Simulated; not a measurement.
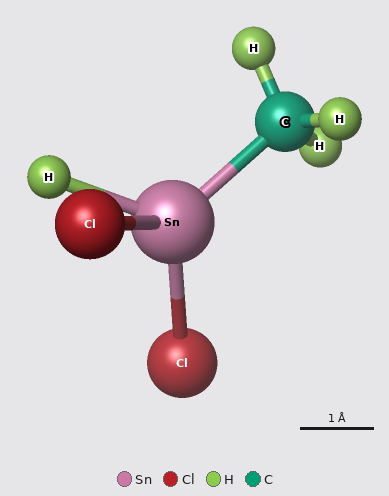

The structure as given in the input (ball-and-stick view, seen at a tilt). Sticks mark near contacts. Bond lengths as drawn: Cl–Sn 2.41 to 2.61 Å, C–H 1.11 Å, C–Sn 2.15 Å and H–Sn 1.94 Å.

**Run report: CH4Cl2Sn, geometry relaxation**

CH4Cl2Sn, computed with RKS revPBE/def2-SVP.

The input holds or restrains some coordinates. It belongs to a series of runs on one base structure; here: pulled along the bonds that form and break, towards end B.

The input
```yaml
crystal:
  periodic: [false, false, false]
  atoms:
    - { symbol: Sn, position_ang: [0.0, 0.0, 0.0] }
    - { symbol: Cl, position_ang: [1.5152, 0.0, 2.1251] }
    - { symbol: H, position_ang: [1.9164, 0.0, 0.3021] }
    - { symbol: Cl, position_ang: [-1.1351, 1.9666, -0.8025] }
    - { symbol: C, position_ang: [-1.0126, -1.7544, -0.716] }
    - { symbol: H, position_ang: [-1.5123, -2.2661, 0.1329] }
    - { symbol: H, position_ang: [-1.7727, -1.4617, -1.4701] }
    - { symbol: H, position_ang: [-0.2768, -2.4431, -1.1811] }
basis:
  gaussian: { orbitals: def2-SVP }
hamiltonian:
  xc: revpbe
relax:
  f_tol: 0.15
  max_steps: 25
  restrain:
    - { distance: [1, 2], at: 1.37, k: 30.0 }
    - { distance: [0, 1], at: 3.61, k: 30.0 }
    - { distance: [0, 2], at: 2.94, k: 30.0 }
```

Run on 2 threads of Arm Neoverse V2, 24 GiB of memory available, shared host.

Launch command:
```bash
dft run input.yaml --threads 2 --pin off --max-ram 3072MiB --backend cpu --events-out ev --progress --plain --runs-dir out
```

Log
```
The last accepted step is kept in [file] (removed where the run ends without a failure and the disk answers)
Engine: dft, aarch64-unknown-linux-gnu
Functional definition: revPBE
  parameter kappa = 1.245
  parameter beta = 0.06672455060314922
  exchange = pbe_x(kappa = kappa, mu = beta*pi^2/3)
  correlation = pbe_c(beta = beta)
1071 factors; their error is unknown
mean field evaluation 1: about -31958.8770 eV, gradient 5.4e1 eV
mean field evaluation 2: about -31940.5154 eV, gradient 8.4e1 eV
mean field evaluation 4: about -31966.0463 eV, gradient 1.2e1 eV
mean field evaluation 8: about -31966.6064 eV, gradient 1.6e-1 eV
mean field evaluation 16: about -31966.5655 eV, gradient 4.2e-4 eV
mean field -31966.56546539 eV, -1174.7496131366 hartree, gradient 2.0e-5 eV, S^2 0.000000; 1 other end points of the search recorded, 0 dependent functions left out
the calculation of the forces begins
reference -31966.56551264 eV, -1174.7496148732 hartree; 33, 33 occupied and 63, 63 virtual orbitals, 1071 factors
relax step   1: F+E_penalty+E_count = -31966.56546539 eV  Δ(F+E_penalty+E_count) = +0.000e0 eV  max|allowed force component| = 2.876e0 eV/Å  E_restraint = 33.69885146 eV  max|allowed force component, restraints' pulls added| = 4.417e1 eV/Å  Δτ_max = 0.0000 Å  (41 SCF iters, accepted)
  distance Cl 1 - H 2 = 1.8666 Å
  distance Sn 0 - Cl 1 = 2.6100 Å
  distance Sn 0 - H 2 = 1.9401 Å
these checks for a lower state are left out or cut short: starts, cluster_reference, orbital_swaps, neighbouring_geometries, increment
1071 factors; their error is unknown
mean field -31965.85288308 eV, -1174.7234262199 hartree, gradient 1.2e-5 eV, S^2 0.000000; 0 other end points of the search recorded, 0 dependent functions left out
[... from here on the field's lines of each further geometry are left out, up to the last ...]
relax step   2: F+E_penalty+E_count = -31965.85288308 eV  Δ(F+E_penalty+E_count) = +7.126e-1 eV  max|allowed force component| = 4.838e0 eV/Å  E_restraint = 19.00578057 eV  max|allowed force component, restraints' pulls added| = 2.973e1 eV/Å  Δτ_max = 0.1950 Å  (36 SCF iters, accepted)
relax step   3: F+E_penalty+E_count = -31965.28679847 eV  Δ(F+E_penalty+E_count) = +5.661e-1 eV  max|allowed force component| = 5.813e0 eV/Å  E_restraint = 7.74541708 eV  max|allowed force component, restraints' pulls added| = 1.579e1 eV/Å  Δτ_max = 0.1921 Å  (37 SCF iters, accepted)
relax step   4: F+E_penalty+E_count = -31965.56854697 eV  Δ(F+E_penalty+E_count) = -2.817e-1 eV  max|allowed force component| = 5.857e0 eV/Å  E_restraint = 1.42660917 eV  max|allowed force component, restraints' pulls added| = 7.953e0 eV/Å  Δτ_max = 0.1949 Å  (34 SCF iters, accepted)
relax step   5: F+E_penalty+E_count = -31966.83704016 eV  Δ(F+E_penalty+E_count) = -1.268e0 eV  max|allowed force component| = 3.639e0 eV/Å  E_restraint = 0.06342252 eV  max|allowed force component, restraints' pulls added| = 1.981e0 eV/Å  Δτ_max = 0.1947 Å  (34 SCF iters, accepted)
relax step   6: F+E_penalty+E_count = -31967.60477486 eV  Δ(F+E_penalty+E_count) = -7.677e-1 eV  max|allowed force component| = 1.253e0 eV/Å  E_restraint = 0.00490075 eV  max|allowed force component, restraints' pulls added| = 9.600e-1 eV/Å  Δτ_max = 0.1947 Å  (34 SCF iters, accepted)
relax step   7: F+E_penalty+E_count = -31967.82333329 eV  Δ(F+E_penalty+E_count) = -2.186e-1 eV  max|allowed force component| = 1.197e0 eV/Å  E_restraint = 0.01701241 eV  max|allowed force component, restraints' pulls added| = 1.082e0 eV/Å  Δτ_max = 0.1983 Å  (29 SCF iters, accepted)
relax step   8: F+E_penalty+E_count = -31967.89408443 eV  Δ(F+E_penalty+E_count) = -7.075e-2 eV  max|allowed force component| = 1.166e0 eV/Å  E_restraint = 0.00636817 eV  max|allowed force component, restraints' pulls added| = 5.985e-1 eV/Å  Δτ_max = 0.1921 Å  (28 SCF iters, accepted)
relax step   9: F+E_penalty+E_count = -31967.93548535 eV  Δ(F+E_penalty+E_count) = -4.140e-2 eV  max|allowed force component| = 9.819e-1 eV/Å  E_restraint = 0.01186994 eV  max|allowed force component, restraints' pulls added| = 3.049e-1 eV/Å  Δτ_max = 0.0915 Å  (28 SCF iters, accepted)
relax step  10: F+E_penalty+E_count = -31967.97031454 eV  Δ(F+E_penalty+E_count) = -3.483e-2 eV  max|allowed force component| = 8.864e-1 eV/Å  E_restraint = 0.01245652 eV  max|allowed force component, restraints' pulls added| = 2.344e-1 eV/Å  Δτ_max = 0.2000 Å  (33 SCF iters, accepted)
relax step  11: F+E_penalty+E_count = -31967.97958854 eV  Δ(F+E_penalty+E_count) = -9.274e-3 eV  max|allowed force component| = 7.790e-1 eV/Å  E_restraint = 0.01547765 eV  max|allowed force component, restraints' pulls added| = 7.589e-2 eV/Å  Δτ_max = 0.1209 Å  (28 SCF iters, accepted)
relax step  12: F+E_penalty+E_count = -31967.94325151 eV  Δ(F+E_penalty+E_count) = +3.634e-2 eV  max|allowed force component| = 1.183e0 eV/Å  E_restraint = 0.00249022 eV  max|allowed force component, restraints' pulls added| = 1.194e0 eV/Å  Δτ_max = 0.1647 Å  (28 SCF iters, rejected (line search))
relax step  13: F+E_penalty+E_count = -31967.98091784 eV  Δ(F+E_penalty+E_count) = -1.329e-3 eV  max|allowed force component| = 8.030e-1 eV/Å  E_restraint = 0.01555353 eV  max|allowed force component, restraints' pulls added| = 1.802e-1 eV/Å  Δτ_max = 0.0802 Å  (28 SCF iters, accepted)
the calculation of the forces begins
reference -31967.98294892 eV, -1174.8017046957 hartree; 33, 33 occupied and 63, 63 virtual orbitals, 1071 factors
relax step  14: F+E_penalty+E_count = -31967.98290368 eV  Δ(F+E_penalty+E_count) = -1.986e-3 eV  max|allowed force component| = 8.314e-1 eV/Å  E_restraint = 0.01451488 eV  max|allowed force component, restraints' pulls added| = 6.276e-2 eV/Å  Δτ_max = 0.0414 Å  (28 SCF iters, accepted)
  distance Cl 1 - H 2 = 1.3391 Å
  distance Sn 0 - Cl 1 = 3.6067 Å
  distance Sn 0 - H 2 = 2.9413 Å
1071 factors; their error is unknown
mean field evaluation 128: about -31968.0202 eV, gradient 8.8e-1 eV
```

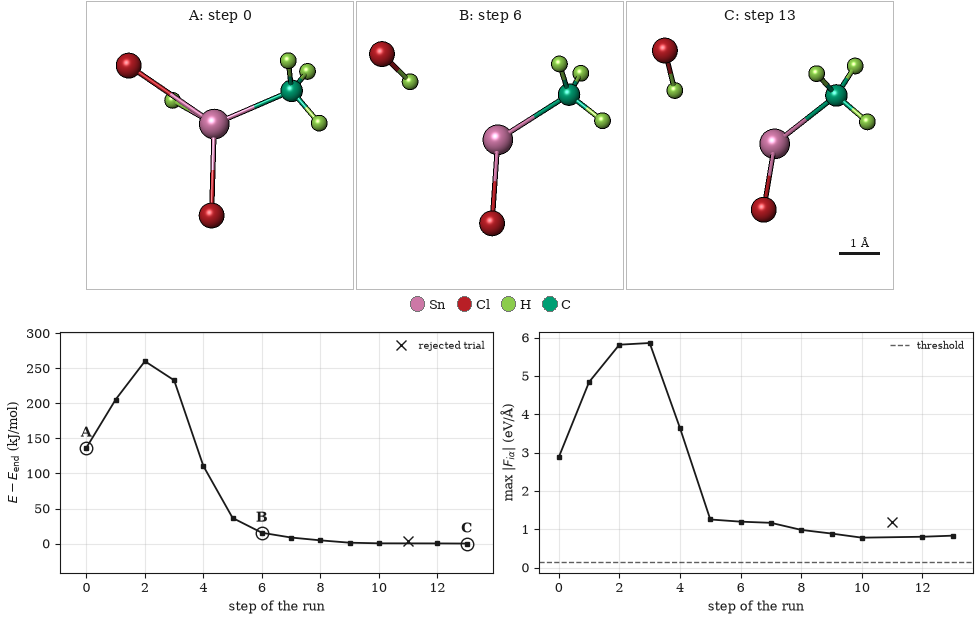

Frames of the restrained relaxation (ball-and-stick view, seen at a tilt) above the curves, on which the letters mark them (the first geometry is step 0 here and step 1 in the log).

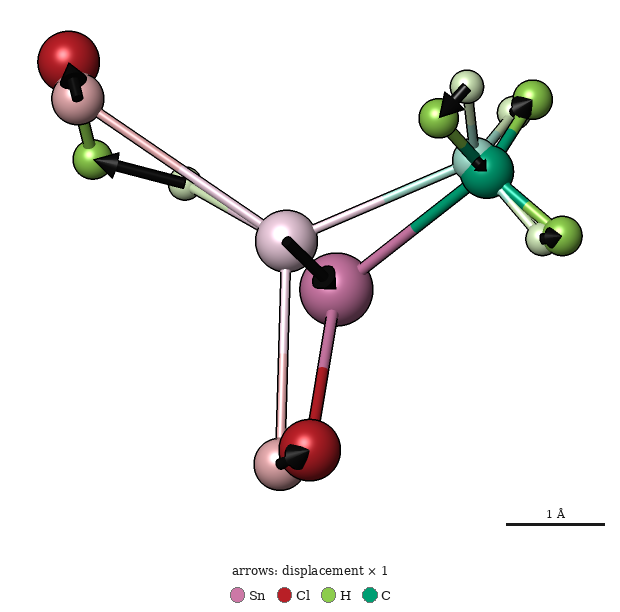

Start (faint) and end (solid) with the displacements as black arrows, at true length (ball-and-stick view, seen at a tilt). The two geometries are laid on each other by the best rigid fit. The atom that moves furthest after the best rigid fit is H3 (0.98 Å). Largest moves by element: H 0.98 Å, Sn 0.96 Å, Cl 0.52 Å, C 0.17 Å. Among the contacts that change: Sn1–H3 1.940 → 2.941 Å, Sn1–Cl2 2.610 → 3.607 Å, Cl2–H3 1.867 → 1.339 Å, Sn1–C5 2.148 → 2.231 Å. New bonds form: Cl2–H3 (1.87 → 1.34 Å). Bonds break: Sn1–Cl2 (2.61 → 3.61 Å), Sn1–H3 (1.94 → 2.94 Å). Among the angles that change: Cl4–Sn1–C5 109.5° → 95.6°. The energy falls by 136.8 kJ/mol in 13 geometry steps. Largest force component: 2.9 eV/Å at the start, 0.83 eV/Å at the end. The line search rejected the trial step at point 11 (counted from 0) and went back. (Atoms are counted from 1 in the order of the input.)

```
mean field -31967.98290368 eV, -1174.8017030331 hartree, gradient 1.8e-5 eV, S^2 0.000000; 1 other end points of the search recorded, 0 dependent functions left out
the calculation of the forces begins
reference -31967.98294892 eV, -1174.8017046957 hartree; 33, 33 occupied and 63, 63 virtual orbitals, 1071 factors
Total energy: -31967.98294892 eV, -1174.8017046957 hartree
Atom 0 at     0.208895     0.081092    -0.924846 Å, force    -0.042569    -0.004594     0.020123 eV/Å
Atom 1 at     1.919258    -0.301783     2.227316 Å, force     0.224709     0.446512    -0.831399 eV/Å
Atom 2 at     2.312562     0.332327     1.115381 Å, force    -0.225581    -0.425654     0.801798 eV/Å
Atom 3 at    -1.596078     1.705610    -0.692645 Å, force     0.032904    -0.026155     0.006902 eV/Å
Atom 4 at    -1.107775    -1.719014    -0.855192 Å, force     0.048689    -0.020346     0.013750 eV/Å
Atom 5 at    -1.478409    -1.841765     0.185320 Å, force    -0.008245     0.000414    -0.005415 eV/Å
Atom 6 at    -1.985851    -1.580868    -1.518105 Å, force    -0.006754     0.004088    -0.007968 eV/Å
Atom 7 at    -0.550502    -2.634299    -1.146829 Å, force    -0.023153     0.025735     0.002210 eV/Å
Dipole moment:     0.471927    -0.332198    -0.173729 e Å
```

Trajectory as extended XYZ (Å, eV, eV/Å), 14 frames, from step=1 to step=14
```
8
Properties=species:S:1:pos:R:3:forces:R:3 step=1 energy=-31966.56546
Sn    0.0000    0.0000    0.0000    2.8755   0.3989  -1.0777
Cl    1.5152    0.0000    2.1251   -0.4792  -0.1031   1.6119
H     1.9164    0.0000    0.3021   -1.2458   0.2093  -1.2824
Cl   -1.1351    1.9666   -0.8025   -0.2774   0.0382   0.3326
C    -1.0126   -1.7544   -0.7160   -1.0215  -0.7157   0.3014
H    -1.5123   -2.2661    0.1329   -0.0625  -0.1290  -0.1495
H    -1.7727   -1.4617   -1.4701    0.0441   0.0813   0.1111
H    -0.2768   -2.4431   -1.1811    0.1668   0.2202   0.1526
8
Properties=species:S:1:pos:R:3:forces:R:3 step=2 energy=-31965.85288
Sn   -0.1583    0.0026   -0.1138    4.8377   0.5204   0.2198
Cl    1.5957   -0.0006    2.1578    0.2129  -0.1338  -0.0075
H     2.0069    0.0011    0.3838   -1.6977   0.1640   0.4232
Cl   -1.1396    1.9707   -0.8028   -1.3090   1.3562  -0.3100
C    -1.0203   -1.7617   -0.7171   -1.7893  -1.6128  -0.3365
H    -1.5133   -2.2674    0.1329   -0.1935  -0.2605  -0.0739
H    -1.7733   -1.4616   -1.4701   -0.2232  -0.2773  -0.0765
H    -0.2758   -2.4419   -1.1803    0.1622   0.2438   0.1614
8
Properties=species:S:1:pos:R:3:forces:R:3 step=3 energy=-31965.28680
Sn   -0.3022    0.0083   -0.2409    5.8129   0.4980   1.5174
Cl    1.7076   -0.0022    2.1644    0.9766  -0.1193  -1.4880
H     2.0836    0.0017    0.5201   -1.4940   0.1193   2.1072
Cl   -1.1583    1.9918   -0.8103   -2.2309   2.8149  -0.9690
C    -1.0388   -1.7798   -0.7238   -2.2070  -2.4421  -0.9555
H    -1.5166   -2.2713    0.1335   -0.3477  -0.3699   0.0786
H    -1.7787   -1.4670   -1.4733   -0.6359  -0.7139  -0.4098
H    -0.2745   -2.4404   -1.1793    0.1260   0.2130   0.1191
8
Properties=species:S:1:pos:R:3:forces:R:3 step=4 energy=-31965.56855
Sn   -0.4027    0.0188   -0.3635    5.8571   0.6483   2.0337
Cl    1.8504   -0.0049    2.1575    0.9733  -0.0804  -2.0843
H     2.1533    0.0021    0.7020   -0.9912   0.0814   2.5543
Cl   -1.2060    2.0514   -0.8334   -2.4358   3.0564  -1.0542
C    -1.0750   -1.8173   -0.7426   -1.9806  -2.3359  -0.9252
H    -1.5259   -2.2810    0.1369   -0.4799  -0.4527   0.1783
H    -1.7991   -1.4879   -1.4871   -1.0204  -1.0473  -0.7377
H    -0.2730   -2.4399   -1.1794    0.0776   0.1302   0.0351
8
Properties=species:S:1:pos:R:3:forces:R:3 step=5 energy=-31966.83704
Sn   -0.3572    0.0567   -0.4528    3.6393   0.7346   1.0007
Cl    2.0089   -0.0094    2.1982    0.3675  -0.0575  -0.7120
H     2.2429    0.0064    0.8748   -0.3197   0.0643   0.9516
Cl   -1.3197    2.1579   -0.8783   -1.4441   1.0182  -0.4336
C    -1.1414   -1.8591   -0.7748   -0.9208  -0.5457  -0.3412
H    -1.5570   -2.3059    0.1361   -0.3841  -0.3265   0.0559
H    -1.8705   -1.5691   -1.5337   -0.8036  -0.9233  -0.5241
H    -0.2839   -2.4361   -1.1791   -0.1345   0.0360   0.0026
8
Properties=species:S:1:pos:R:3:forces:R:3 step=6 energy=-31967.60477
Sn   -0.1773    0.1108   -0.5038    1.1134   0.3662   0.1727
Cl    2.1023   -0.0196    2.2891    0.3205  -0.0079  -1.1228
H     2.3599    0.0279    0.9596   -0.3079   0.0167   1.2535
Cl   -1.4575    2.1537   -0.9092   -0.4186  -0.2236  -0.0448
C    -1.2044   -1.8279   -0.7965   -0.1735   0.3524  -0.3045
H    -1.6030   -2.3098    0.1148   -0.1685  -0.0130   0.0070
H    -1.9666   -1.6845   -1.5885   -0.1414  -0.3963   0.0676
H    -0.3313   -2.4094   -1.1752   -0.2239  -0.0946  -0.0287
8
Properties=species:S:1:pos:R:3:forces:R:3 step=7 energy=-31967.82333
Sn   -0.0086    0.1121   -0.5752   -0.2019   0.2770  -0.1067
Cl    2.1335   -0.0324    2.3537    0.3168   0.0574  -1.1199
H     2.4632    0.0745    1.0482   -0.3117  -0.0505   1.1966
Cl   -1.5847    2.0016   -0.9112    0.1642  -0.4715   0.0684
C    -1.2263   -1.7720   -0.8286    0.3603   0.1267  -0.2889
H    -1.6064   -2.2134    0.1166   -0.0627   0.0972  -0.0234
H    -2.0325   -1.6890   -1.5918    0.0392  -0.0015   0.2101
H    -0.4161   -2.4402   -1.2214   -0.3043  -0.0347   0.0638
8
Properties=species:S:1:pos:R:3:forces:R:3 step=8 energy=-31967.89408
Sn    0.0667    0.0706   -0.5442   -0.3095   0.1649  -0.2385
Cl    2.1833   -0.0271    2.3802    0.3229   0.1370  -1.0657
H     2.5100    0.1687    1.0856   -0.3076  -0.1370   1.1662
Cl   -1.6374    1.8175   -0.8956    0.1848  -0.2490   0.0712
C    -1.2178   -1.7443   -0.8665    0.4551  -0.3390  -0.2022
H    -1.6464   -2.1104    0.0939   -0.0092   0.0521  -0.0817
H    -2.0301   -1.6004   -1.6120    0.0520   0.0875   0.1485
H    -0.5063   -2.5333   -1.2509   -0.3885   0.2836   0.2023
8
Properties=species:S:1:pos:R:3:forces:R:3 step=9 energy=-31967.93549
Sn    0.1160    0.0636   -0.6114   -0.2401   0.0653  -0.1688
Cl    2.1524   -0.0685    2.3684    0.2730   0.1819  -0.9098
H     2.4968    0.2110    1.1017   -0.2677  -0.1818   0.9819
Cl   -1.6589    1.7324   -0.8700    0.1164  -0.0895   0.0499
C    -1.1966   -1.7359   -0.8697    0.3049  -0.1661  -0.0270
H    -1.6315   -2.0542    0.1042    0.0002   0.0521  -0.0523
H    -2.0178   -1.5455   -1.5919    0.0439   0.0196   0.0624
H    -0.5383   -2.5614   -1.2409   -0.2306   0.1186   0.0636
8
Properties=species:S:1:pos:R:3:forces:R:3 step=10 energy=-31967.97031
Sn    0.1827    0.0693   -0.7855    0.0227  -0.0035  -0.0460
Cl    2.0293   -0.2143    2.3084    0.2450   0.3788  -0.8778
H     2.4000    0.3104    1.1307   -0.2540  -0.3716   0.8864
Cl   -1.6376    1.6863   -0.8182   -0.0012   0.0201   0.0276
C    -1.1341   -1.7258   -0.8600   -0.1468  -0.0260   0.0048
H    -1.5151   -1.9547    0.1607    0.0420   0.0274  -0.0272
H    -2.0130   -1.5149   -1.5068    0.0657  -0.0169   0.0328
H    -0.5901   -2.6151   -1.2390    0.0267  -0.0082  -0.0004
8
Properties=species:S:1:pos:R:3:forces:R:3 step=11 energy=-31967.97959
Sn    0.2033    0.0791   -0.8619   -0.0389  -0.0288  -0.0125
Cl    1.9902   -0.3127    2.2501    0.1904   0.4561  -0.7790
H     2.3353    0.3553    1.1435   -0.1940  -0.4411   0.7692
Cl   -1.6275    1.6826   -0.7819    0.0060   0.0354   0.0213
C    -1.1219   -1.7154   -0.8524    0.0759  -0.0322   0.0037
H    -1.4878   -1.8859    0.1827   -0.0133   0.0158   0.0140
H    -1.9999   -1.5424   -1.5062   -0.0143   0.0023  -0.0074
H    -0.5696   -2.6192   -1.1834   -0.0118  -0.0075  -0.0092
8
Properties=species:S:1:pos:R:3:forces:R:3 step=12 energy=-31967.94325 accepted=F
Sn    0.2165    0.0937   -0.9598   -0.1138  -0.0367   0.0405
Cl    1.9430   -0.4474    2.1679    0.2774   1.0067  -1.1826
H     2.2404    0.4296    1.1628   -0.2815  -0.9790   1.1463
Cl   -1.5992    1.7181   -0.7295    0.0793  -0.0788   0.0031
C    -1.0988   -1.7152   -0.8431    0.1616  -0.0452   0.0901
H    -1.4528   -1.8051    0.2099   -0.0198   0.0120  -0.1173
H    -1.9775   -1.5869   -1.5052   -0.0557  -0.0044   0.0091
H    -0.5494   -2.6455   -1.1126   -0.0475   0.1253   0.0108
8
Properties=species:S:1:pos:R:3:forces:R:3 step=13 energy=-31967.98092
Sn    0.1935    0.0877   -0.8987    0.0165  -0.0024  -0.0050
Cl    1.9371   -0.3106    2.2297    0.2119   0.4472  -0.8030
H     2.3151    0.3365    1.1208   -0.2152  -0.4288   0.7816
Cl   -1.6028    1.7320   -0.7238    0.0262  -0.0711   0.0109
C    -1.1083   -1.7255   -0.8540    0.0630  -0.0500   0.0124
H    -1.4731   -1.8603    0.1874   -0.0306  -0.0048  -0.0173
H    -1.9863   -1.5767   -1.5140   -0.0330  -0.0155   0.0023
H    -0.5532   -2.6418   -1.1570   -0.0387   0.1254   0.0180
8
Properties=species:S:1:pos:R:3:forces:R:3 step=14 energy=-31967.98290
Sn    0.2089    0.0811   -0.9248   -0.0426  -0.0046   0.0201
Cl    1.9193   -0.3018    2.2273    0.2247   0.4465  -0.8314
H     2.3126    0.3323    1.1154   -0.2256  -0.4257   0.8018
Cl   -1.5961    1.7056   -0.6926    0.0329  -0.0262   0.0069
C    -1.1078   -1.7190   -0.8552    0.0487  -0.0203   0.0138
H    -1.4784   -1.8418    0.1853   -0.0082   0.0004  -0.0054
H    -1.9859   -1.5809   -1.5181   -0.0068   0.0041  -0.0080
H    -0.5505   -2.6343   -1.1468   -0.0232   0.0257   0.0022
```

Results in brief

| quantity | value |
| --- | --- |
| outcome | converged under the restraints of the input |
| total energy | −31967.9829 eV |
| mean-field energy | −31967.9829 eV |
| largest force (length of the vector) at the end, held atoms and coordinates included | 0.970 eV/Å |
| wall time | 23 s (CPU time 44 s) |
| peak memory | 0.14 GiB |
